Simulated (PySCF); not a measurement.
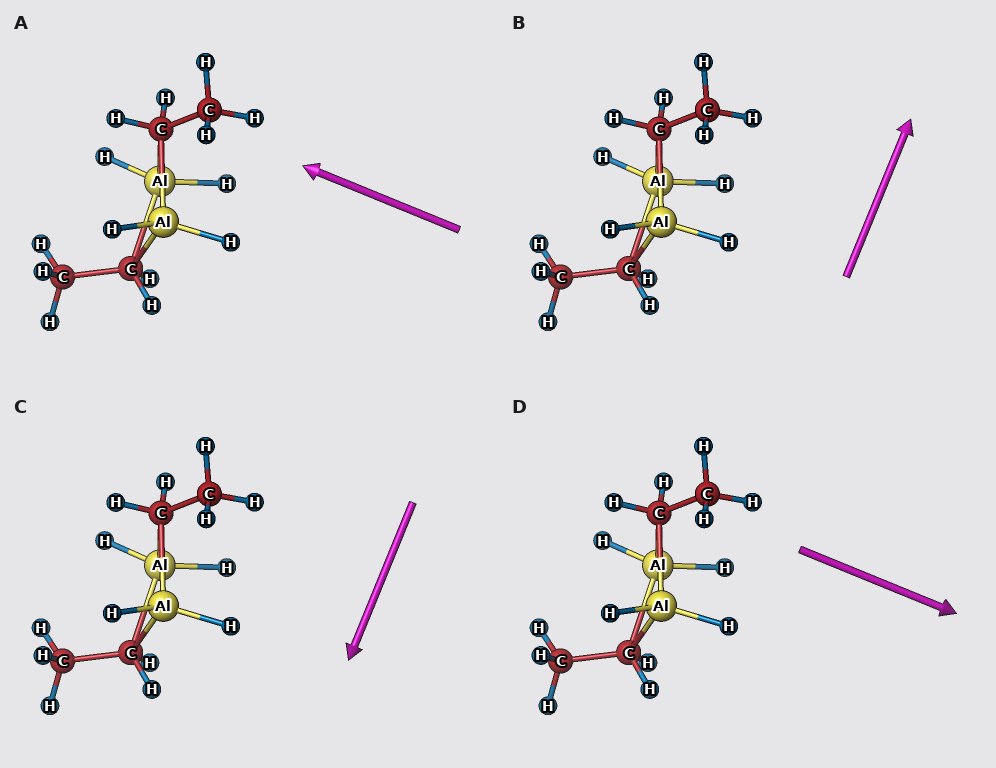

The same molecule four times, each with an arrow. The computed structure is the end point of a PBE0-D3(BJ)/def2-SVP optimisation. No frequency run is at hand to confirm it as a minimum. Method: B3LYP/pcSseg-1 (pcSseg-2 on Al), gas phase (PySCF 2.14.0).

Which arrow points along the dipole moment, from the negative to the positive end?

A. The dipole moment is 0.78 D.

Cost: the B3LYP/pcSseg-1 Al:pcSseg-2 NMR shielding run behind this (20 atoms in its input) took 31 s of wall time on one thread of Arm Neoverse V1, with a peak memory of 1.1 GiB. The host was shared, so the time is rough.
